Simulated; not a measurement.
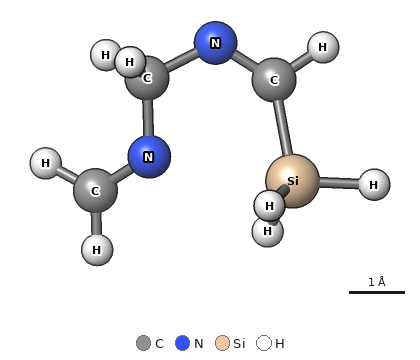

**Figure 1.** The starting structure (ball-and-stick view, seen at a tilt). Bond lengths as drawn: C–H 1.10 to 1.11 Å, C–N 1.27 to 1.45 Å, C–Si 1.93 Å and H–Si 1.49 to 1.51 Å.

Nudged elastic band of C$_{3}$H$_{8}$N$_{2}$Si (part 1 of 2)

C$_{3}$H$_{8}$N$_{2}$Si, SMILES C=NCN=C[SiH3], computed with RKS B3LYP-D4/cc-pVDZ.

The run did not end well. One setting was made poor on purpose. It belongs to a series of runs on one base structure; here: band between the two ends.

Input
```yaml
crystal:
  periodic: [false, false, false]
  atoms:
    - { symbol: C, position_ang: [1.394569, -1.567206, -0.599149] }
    - { symbol: "N", position_ang: [0.758473, -0.633232, -0.027595] }
    - { symbol: C, position_ang: [-0.059411, -0.944615, 1.133176] }
    - { symbol: "N", position_ang: [-1.284987, -0.178223, 1.22253] }
    - { symbol: C, position_ang: [-1.454158, 0.849717, 0.482741] }
    - { symbol: Si, position_ang: [-0.308142, 1.705247, -0.812478] }
    - { symbol: H, position_ang: [2.005094, -1.339851, -1.483501] }
    - { symbol: H, position_ang: [1.368866, -2.619166, -0.254534] }
    - { symbol: H, position_ang: [-0.321321, -2.019842, 1.182839] }
    - { symbol: H, position_ang: [0.527968, -0.717604, 2.042809] }
    - { symbol: H, position_ang: [-2.418127, 1.365084, 0.646684] }
    - { symbol: H, position_ang: [-0.129986, 0.952972, -2.089893] }
    - { symbol: H, position_ang: [-1.085421, 2.948637, -1.166892] }
    - { symbol: H, position_ang: [0.993583, 2.168781, -0.248038] }
basis:
  gaussian: { orbitals: cc-pVDZ }
hamiltonian:
  xc: b3lyp
  dispersion: d4
neb:
  order_check: false
  images: 5
  f_tol: 0.05
  max_iterations: 3
  final_atoms:
    - { symbol: C, position_ang: [1.94819356, -1.76501076, 0.27317415] }
    - { symbol: "N", position_ang: [0.9529917, -1.65229176, 1.05092781] }
    - { symbol: C, position_ang: [-0.24333478, -1.0442613, 0.49214858] }
    - { symbol: "N", position_ang: [-0.68879631, 0.02747371, 1.36560866] }
    - { symbol: C, position_ang: [-0.96737853, 1.16063065, 0.85002649] }
    - { symbol: Si, position_ang: [-0.86273901, 1.74216447, -0.98586396] }
    - { symbol: H, position_ang: [2.86943444, -2.23169302, 0.64884692] }
    - { symbol: H, position_ang: [1.95170587, -1.41773199, -0.78035938] }
    - { symbol: H, position_ang: [-0.09471007, -0.72554268, -0.56868299] }
    - { symbol: H, position_ang: [-1.03709045, -1.81377483, 0.50637488] }
    - { symbol: H, position_ang: [-1.31726596, 1.92565775, 1.56735785] }
    - { symbol: H, position_ang: [-1.79354975, 0.97134301, -1.8686871] }
    - { symbol: H, position_ang: [-1.25888039, 3.1839011, -1.00111557] }
    - { symbol: H, position_ang: [0.52841969, 1.60983466, -1.52105734] }
  initial_path:
    images:
      - { positions_ang: [[1.394569, -1.567206, -0.599149], [0.758473, -0.633232, -0.027595], [-0.059411, -0.944615, 1.133176], [-1.284987, -0.178223, 1.22253], [-1.454158, 0.849717, 0.482741], [-0.308142, 1.705247, -0.812478], [2.005094, -1.339851, -1.483501], [1.368866, -2.619166, -0.254534], [-0.321321, -2.019842, 1.182839], [0.527968, -0.717604, 2.042809], [-2.418127, 1.365084, 0.646684], [-0.129986, 0.952972, -2.089893], [-1.085421, 2.948637, -1.166892], [0.993583, 2.168781, -0.248038]] }
      - { positions_ang: [[1.27786753, -1.24864395, -0.59599373], [0.88234211, -0.56641059, 0.21820907], [-0.03423531, -0.97358853, 1.23890694], [-1.22131782, -0.2074197, 1.26788279], [-1.40445661, 0.77479009, 0.46425277], [-0.25790642, 1.50706141, -0.87070144], [1.93442402, -0.94323683, -1.39757814], [0.97932506, -2.10693923, -0.51242192], [-0.27153312, -2.04367555, 1.16099409], [0.46302951, -0.88356956, 2.20082648], [-2.35464614, 1.3219564, 0.58300021], [-0.20230163, 0.71441071, -2.11561529], [-0.88794375, 2.81036957, -1.25549671], [1.08435257, 1.81559477, -0.35756613]] }
      - { positions_ang: [[1.16116607, -0.93008189, -0.59283845], [1.00621121, -0.49958919, 0.46401315], [-0.00905962, -1.00256205, 1.34463788], [-1.15764864, -0.2366164, 1.31323558], [-1.35475523, 0.69986318, 0.44576453], [-0.20767084, 1.30887582, -0.92892489], [1.86375403, -0.54662266, -1.31165527], [0.58978413, -1.59471246, -0.77030984], [-0.22174524, -2.0675091, 1.13914919], [0.39809102, -1.04953513, 2.35884397], [-2.29116528, 1.27882881, 0.51931641], [-0.27461726, 0.47584942, -2.14133758], [-0.69046649, 2.67210214, -1.34410141], [1.17512214, 1.46240853, -0.46709427]] }
      - { positions_ang: [[1.0444646, -0.61151984, -0.58968318], [1.13008032, -0.43276778, 0.70981722], [0.01611607, -1.03153558, 1.45036882], [-1.09397946, -0.26581311, 1.35858837], [-1.30505384, 0.62493627, 0.4272763], [-0.15743526, 1.11069023, -0.98714833], [1.79308405, -0.1500085, -1.22573241], [0.20024319, -1.08248569, -1.02819775], [-0.17195736, -2.09134266, 1.11730428], [0.33315253, -1.21550069, 2.51686145], [-2.22768441, 1.23570121, 0.45563262], [-0.3469329, 0.23728813, -2.16705987], [-0.49298924, 2.53383471, -1.43270612], [1.26589171, 1.1092223, -0.5766224]] }
      - { positions_ang: [[1.34570759, -0.99601681, -0.30206407], [1.07105078, -0.83927578, 0.82352075], [-0.07036755, -1.03577749, 1.13096208], [-0.95891841, -0.16805084, 1.36092846], [-1.1924954, 0.80350106, 0.56819303], [-0.39253651, 1.32118164, -0.98672021], [2.15186751, -0.84390334, -0.60087263], [0.78406408, -1.19423446, -0.94558496], [-0.14620826, -1.636076, 0.55530852], [-0.12359513, -1.4149254, 1.84669926], [-1.9242116, 1.46568672, 0.8262077], [-0.82913851, 0.48197309, -2.06760228], [-0.74828629, 2.75052351, -1.2888426], [1.02006771, 1.27609309, -0.89143404]] }
      - { positions_ang: [[1.64695057, -1.38051379, -0.01444496], [1.01202124, -1.24578377, 0.93722428], [-0.15685117, -1.04001939, 0.81155533], [-0.82385736, -0.07028856, 1.36326856], [-1.07993697, 0.98206585, 0.70910976], [-0.62763776, 1.53167306, -0.98629209], [2.51065098, -1.53779818, 0.02398714], [1.36788497, -1.30598322, -0.86297217], [-0.12045916, -1.18080934, -0.00668723], [-0.58034279, -1.61435012, 1.17653707], [-1.62073878, 1.69567224, 1.19678277], [-1.31134413, 0.72665805, -1.96814469], [-1.00358334, 2.96721231, -1.14497908], [0.7742437, 1.44296387, -1.20624569]] }
      - { positions_ang: [[1.94819356, -1.76501076, 0.27317415], [0.9529917, -1.65229176, 1.05092781], [-0.24333478, -1.0442613, 0.49214858], [-0.68879631, 0.02747371, 1.36560866], [-0.96737853, 1.16063065, 0.85002649], [-0.86273901, 1.74216447, -0.98586396], [2.86943444, -2.23169302, 0.64884692], [1.95170587, -1.41773199, -0.78035938], [-0.09471007, -0.72554268, -0.56868299], [-1.03709045, -1.81377483, 0.50637488], [-1.31726596, 1.92565775, 1.56735785], [-1.79354975, 0.97134301, -1.8686871], [-1.25888039, 3.1839011, -1.00111557], [0.52841969, 1.60983466, -1.52105734]] }
```

Run on 2 threads of Intel Xeon (Granite Rapids), 16 GiB of memory available, shared host.

Launch command:
```bash
dft run input.yaml --threads 2 --pin off --max-ram 3072MiB --backend cpu --events-out ev --progress --plain --runs-dir out
```

What the program printed
```
Engine: dft, x86_64-unknown-linux-gnu
Functional definition: B3LYP
  parameter a0 = 0.2
  parameter ax = 0.72
  parameter ac = 0.81
  exchange = (1 - a0 - ax)*slater_x + ax*b88_x + a0*exact_x
  correlation = (1 - ac)*vwn_rpa_c + ac*lyp_c
1393 factors; integrals over basis functions are off by at most 4.0e-4 eV
mean field evaluation 1: about -14092.2324 eV, gradient 4.7e1 eV
mean field evaluation 2: about -14087.0932 eV, gradient 6.7e1 eV
mean field evaluation 4: about -14097.8351 eV, gradient 3.9e0 eV
mean field evaluation 8: about -14097.9334 eV, gradient 1.5e-1 eV
mean field evaluation 16: about -14097.9334 eV, gradient 9.5e-6 eV
mean field -14097.93340572 eV, -518.0894967377 hartree, gradient 9.3e-6 eV, S^2 0.000000; 0 other end points of the search recorded, 0 dependent functions left out
the calculation of the forces begins
reference -14097.93368718 eV, -518.0895070813 hartree; 27, 27 occupied and 101, 101 virtual orbitals, 1393 factors
1393 factors; integrals over basis functions are off by at most 5.0e-4 eV
mean field evaluation 32: about -14097.7403 eV, gradient 7.7e-5 eV
mean field -14097.74031232 eV, -518.0824006863 hartree, gradient 1.0e-5 eV, S^2 0.000000; 0 other end points of the search recorded, 0 dependent functions left out
[... from here on the field's lines of each further geometry are left out, up to the last ...]
NEB iter   1: max|band force component| = 1.950e1 eV/Å  barrier→ = 13.0406 eV  barrier← = 12.8013 eV  Δτ_max = 0.1989 Å  (199 SCF iters)
NEB iter   2: max|band force component| = 6.345e0 eV/Å  barrier→ = 3.0114 eV  barrier← = 2.7721 eV  Δτ_max = 0.1977 Å  (169 SCF iters)
the calculation of the forces begins
reference -14096.70275718 eV, -518.0442712380 hartree; 27, 27 occupied and 101, 101 virtual orbitals, 1393 factors
these checks for a lower state are left out or cut short: starts, cluster_reference, orbital_swaps, neighbouring_geometries, increment
1393 factors; integrals over basis functions are off by at most 6.0e-4 eV
mean field evaluation 192: about -14096.8874 eV, gradient 4.7e-4 eV
mean field -14096.88743694 eV, -518.0510580942 hartree, gradient 9.1e-6 eV, S^2 0.000000; 0 other end points of the search recorded, 0 dependent functions left out
the calculation of the forces begins
reference -14096.88771659 eV, -518.0510683711 hartree; 27, 27 occupied and 101, 101 virtual orbitals, 1393 factors
NEB iter   3: max|band force component| = 3.094e0 eV/Å  barrier→ = 1.3023 eV  barrier← = 1.0630 eV  Δτ_max = 0.1982 Å  (155 SCF iters)
```

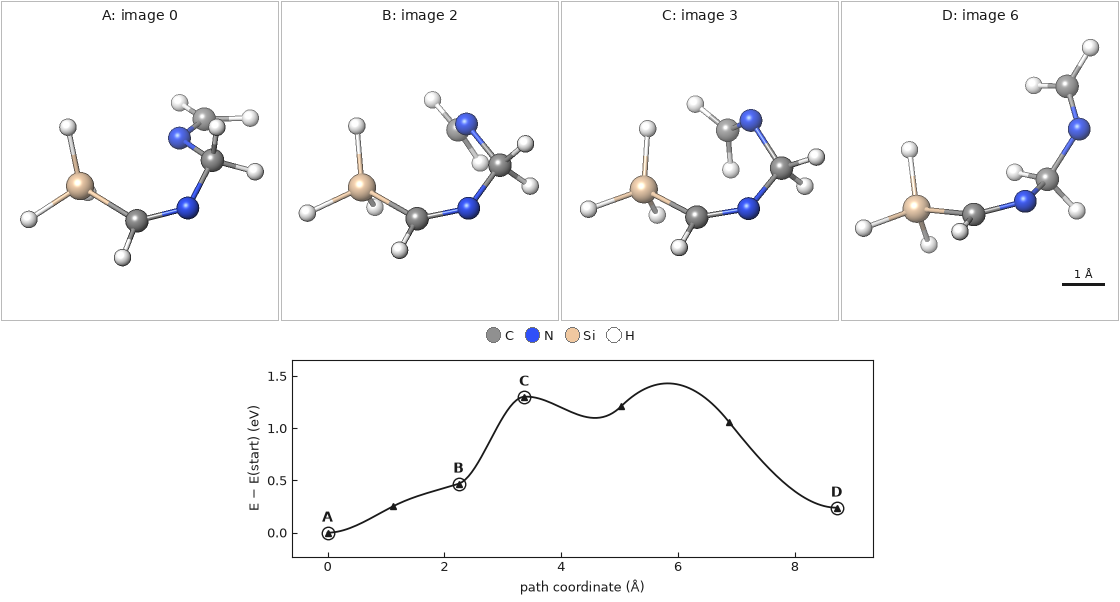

**Figure 2.** Images of the last band (counted from 0; ball-and-stick, seen at a tilt) above the energy along the path; the line is a cubic interpolation that uses the forces. The highest image is number 3, 1.302 eV above the start and 1.063 eV above the end; the end lies 0.239 eV above the start. The path is 8.72 Å long. The band had not converged after 3 iterations.

Run time: the B3LYP-D4/cc-pVDZ path search behind this (14 atoms in its input) lasted 46 s of wall time on 2 threads of Intel Xeon 6975P-C (Granite Rapids). The machine was shared, and the program was a development build.
